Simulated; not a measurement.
Run report: CN (charge −1), geometry relaxation

System: CN, charge −1.
Method: MP2/6-31G*, RHF.

The geometry comes from this level: PBE0-D4/def2-TZVPD. Figures and captions count atoms from 1; the log counts them from 0 in places.

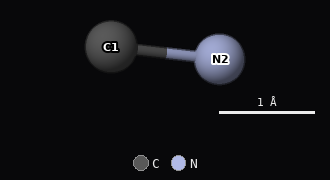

Figure 1. The structure as given in the input (ball-and-stick view, seen at a tilt; atoms are numbered from 1 in the order of the input). Bond lengths as drawn: C–N 1.17 Å.

Input:
```yaml
crystal:
  periodic: [false, false, false]
  atoms:
    - {symbol: C, position_ang: [0.499700, -0.161700, 0.257300]}
    - {symbol: "N", position_ang: [-0.499700, 0.161700, -0.257300]}
basis:
  gaussian: {orbitals: "6-31G*"}
total_charge: -1
correlation: {method: mp2}
relax: {f_tol: 0.002}
output: {orbitals: {seedname: orbitals}}
```

Machine: 1 thread of Intel Xeon @ 2.90GHz (Ice Lake), 64 GiB of memory available, shared host.

Launched with:
```bash
dft run job.yaml --threads 1 --pin off --max-ram 3480MiB --events-out events.jsonl --progress --plain --runs-dir runs
```

What the program printed:
```
The last accepted step is kept in runs//last_step.txt (removed where the run ends without a failure and the disk answers)
Functional definition: HF
  name "HF"
  exchange = exact_x
  correlation = 0
these checks for a lower state are left out or cut short: cluster_reference
318 factors; integrals over basis functions are off by at most 2.0e-4 eV
mean field evaluation 1: about -2510.6465 eV, gradient 1.4e1 eV
mean field evaluation 2: about -2510.6480 eV, gradient 1.4e1 eV
mean field evaluation 4: about -2511.2136 eV, gradient 1.2e0 eV
mean field evaluation 8: about -2511.2181 eV, gradient 6.3e-3 eV
mean field -2511.21814817 eV, -92.2855647803 hartree, gradient 8.2e-6 eV, S^2 0.000000; 0 other end points of the search recorded, 0 dependent functions left out
2 core orbitals not correlated: weight in the atoms' cores, before any rotation towards them, 1.000 or more for the frozen orbitals, at most 0.000 for the correlated occupied ones
reference -2511.21814817 eV, -92.2855647803 hartree; 5, 5 occupied and 23, 23 virtual orbitals, 318 factors
second order -7.49986641 eV of doubles, -0.00000000 eV of singles
the calculation of the forces begins
relax step   1: F+E_penalty+E_count = -2518.71801458 eV  Δ(F+E_penalty+E_count) = +0.000e0 eV  max|allowed force component| = 2.868e0 eV/Å  Δτ_max = 0.0000 Å  (46 SCF iters, accepted)
these checks for a lower state are left out or cut short: starts, cluster_reference, orbital_swaps, neighbouring_geometries, increment
318 factors; integrals over basis functions are off by at most 2.6e-4 eV
mean field evaluation 16: about -2511.1302 eV, gradient 1.9e-2 eV
mean field -2511.13024470 eV, -92.2823343876 hartree, gradient 8.8e-6 eV, S^2 0.000000; 0 other end points of the search recorded, 0 dependent functions left out
2 core orbitals not correlated: weight in the atoms' cores, before any rotation towards them, 1.000 or more for the frozen orbitals, at most 0.000 for the correlated occupied ones
reference -2511.13024470 eV, -92.2823343876 hartree; 5, 5 occupied and 23, 23 virtual orbitals, 318 factors
second order -7.63879577 eV of doubles, -0.00000000 eV of singles
the calculation of the forces begins
relax step   2: F+E_penalty+E_count = -2518.76904047 eV  Δ(F+E_penalty+E_count) = -5.103e-2 eV  max|allowed force component| = 1.304e-1 eV/Å  Δτ_max = 0.0150 Å  (33 SCF iters, accepted)
these checks for a lower state are left out or cut short: starts, cluster_reference, orbital_swaps, neighbouring_geometries, increment
318 factors; integrals over basis functions are off by at most 2.6e-4 eV
mean field -2511.12302001 eV, -92.2820688852 hartree, gradient 1.0e-6 eV, S^2 0.000000; 0 other end points of the search recorded, 0 dependent functions left out
2 core orbitals not correlated: weight in the atoms' cores, before any rotation towards them, 1.000 or more for the frozen orbitals, at most 0.000 for the correlated occupied ones
reference -2511.12302001 eV, -92.2820688852 hartree; 5, 5 occupied and 23, 23 virtual orbitals, 318 factors
second order -7.64614219 eV of doubles, -0.00000000 eV of singles
the calculation of the forces begins
relax step   3: F+E_penalty+E_count = -2518.76916221 eV  Δ(F+E_penalty+E_count) = -1.217e-4 eV  max|allowed force component| = 4.129e-3 eV/Å  Δτ_max = 0.0008 Å  (30 SCF iters, accepted)
these checks for a lower state are left out or cut short: starts, cluster_reference, orbital_swaps, neighbouring_geometries, increment
318 factors; integrals over basis functions are off by at most 2.6e-4 eV
mean field evaluation 32: about -2511.1223 eV, gradient 1.1e-2 eV
mean field -2511.12226454 eV, -92.2820411220 hartree, gradient 8.0e-6 eV, S^2 0.000000; 0 other end points of the search recorded, 0 dependent functions left out
2 core orbitals not correlated: weight in the atoms' cores, before any rotation towards them, 1.000 or more for the frozen orbitals, at most 0.000 for the correlated occupied ones
reference -2511.12226454 eV, -92.2820411220 hartree; 5, 5 occupied and 23, 23 virtual orbitals, 318 factors
second order -7.64689711 eV of doubles, -0.00000000 eV of singles
the calculation of the forces begins
relax step   4: F+E_penalty+E_count = -2518.76916165 eV  Δ(F+E_penalty+E_count) = +5.603e-7 eV  max|allowed force component| = 8.752e-3 eV/Å  Δτ_max = 0.0001 Å  (24 SCF iters, rejected (line search))
these checks for a lower state are left out or cut short: starts, cluster_reference, orbital_swaps, neighbouring_geometries, increment
318 factors; integrals over basis functions are off by at most 2.6e-4 eV
mean field -2511.12277856 eV, -92.2820600120 hartree, gradient 3.5e-6 eV, S^2 0.000000; 0 other end points of the search recorded, 0 dependent functions left out
2 core orbitals not correlated: weight in the atoms' cores, before any rotation towards them, 1.000 or more for the frozen orbitals, at most 0.000 for the correlated occupied ones
reference -2511.12277856 eV, -92.2820600120 hartree; 5, 5 occupied and 23, 23 virtual orbitals, 318 factors
second order -7.64638371 eV of doubles, -0.00000000 eV of singles
the calculation of the forces begins
relax step   5: F+E_penalty+E_count = -2518.76916227 eV  Δ(F+E_penalty+E_count) = -6.445e-8 eV  max|allowed force component| = 5.956e-6 eV/Å  Δτ_max = 0.0000 Å  (23 SCF iters, accepted)
```

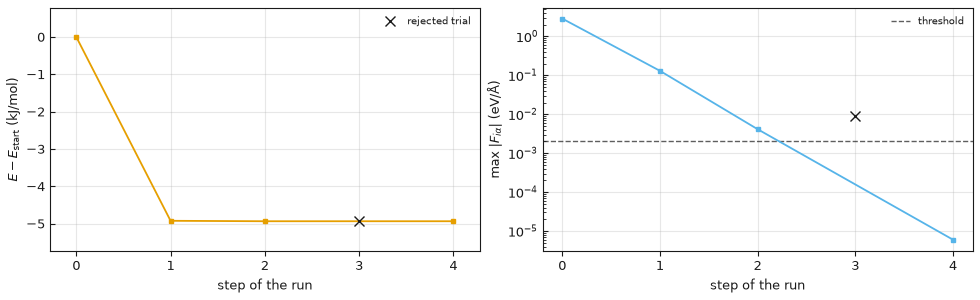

Figure 2. Progress of the relaxation, step by step (the first geometry is step 0 here and step 1 in the log).

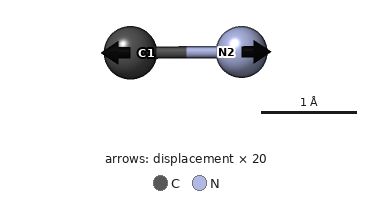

Figure 3. The starting structure with the displacements as black arrows, magnified 20 times (ball-and-stick view, seen at a tilt). The two geometries are laid on each other by the best rigid fit. After 4 geometry steps the energy has fallen by 4.93 kJ/mol. Largest force component: 2.9 eV/Å at the start, under 0.0001 eV/Å at the end. The line search rejected the trial step at point 3 (counted from 0) and went back. The largest moves after the best rigid fit, 0.016 Å, are those of C1 and N2. Largest moves by element: C 0.016 Å, N 0.016 Å. Among the contacts that change: C1–N2 1.170 → 1.201 Å. (Atoms are counted from 1 in the order of the input.)

```
these checks for a lower state are left out or cut short: cluster_reference
318 factors; integrals over basis functions are off by at most 2.6e-4 eV
mean field -2511.12277856 eV, -92.2820600120 hartree, gradient 3.5e-6 eV, S^2 0.000000; 1 other end points of the search recorded, 0 dependent functions left out
2 core orbitals not correlated: weight in the atoms' cores, before any rotation towards them, 1.000 or more for the frozen orbitals, at most 0.000 for the correlated occupied ones
reference -2511.12277856 eV, -92.2820600120 hartree; 5, 5 occupied and 23, 23 virtual orbitals, 318 factors
second order -7.64638371 eV of doubles, -0.00000000 eV of singles
the calculation of the forces begins
Total energy: -2518.76916227 eV, -92.5630594305 hartree
Atom 0 at     0.513210    -0.166072     0.264256 Å, force     0.000006    -0.000002     0.000003 eV/Å
Atom 1 at    -0.513210     0.166072    -0.264256 Å, force    -0.000006     0.000002    -0.000003 eV/Å
Dipole moment:    -0.110234     0.035671    -0.056760 e Å
Checks for a lower state left out: cluster_reference
```

Trajectory as extended XYZ (Å, eV, eV/Å), 5 frames, from step=1 to step=5:
```
2
Properties=species:S:1:pos:R:3:forces:R:3 step=1 energy=-2518.71801
C     0.4997   -0.1617    0.2573    2.8678  -0.9280   1.4767
N    -0.4997    0.1617   -0.2573   -2.8678   0.9280  -1.4767
2
Properties=species:S:1:pos:R:3:forces:R:3 step=2 energy=-2518.76904
C     0.5125   -0.1659    0.2639    0.1304  -0.0422   0.0671
N    -0.5125    0.1659   -0.2639   -0.1304   0.0422  -0.0671
2
Properties=species:S:1:pos:R:3:forces:R:3 step=3 energy=-2518.76916
C     0.5132   -0.1661    0.2642    0.0041  -0.0013   0.0021
N    -0.5132    0.1661   -0.2642   -0.0041   0.0013  -0.0021
2
Properties=species:S:1:pos:R:3:forces:R:3 step=4 energy=-2518.76916 accepted=F
C     0.5133   -0.1661    0.2643   -0.0088   0.0028  -0.0045
N    -0.5133    0.1661   -0.2643    0.0088  -0.0028   0.0045
2
Properties=species:S:1:pos:R:3:forces:R:3 step=5 energy=-2518.76916
C     0.5132   -0.1661    0.2643    0.0000   0.0000   0.0000
N    -0.5132    0.1661   -0.2643    0.0000   0.0000   0.0000
```

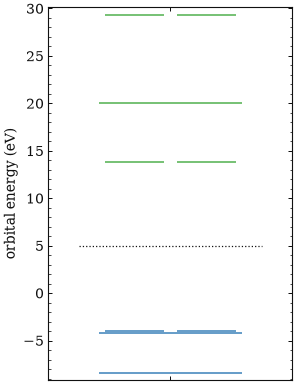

Figure 4. Orbital energies near the frontier (SCF reference); the dotted line parts filled from empty levels, and levels within 0.02 eV of each other stand side by side. Highest filled −3.98 eV, lowest empty 13.86 eV, 17.84 eV apart.

Key numbers:

- outcome: converged
- total energy: −92.563059 hartree
- SCF energy: −92.282060 hartree
- MP2 energy: −92.563059 hartree
- correlation energy: −0.280999 hartree
- basis functions: 30
- largest force: 0.000 eV/Å
- SCF solution under orbital rotations: stable
- HOMO of the SCF reference: −3.98 eV
- LUMO of the SCF reference: 13.86 eV
- wall time: 1.7 s
- peak memory: 0.095 GiB
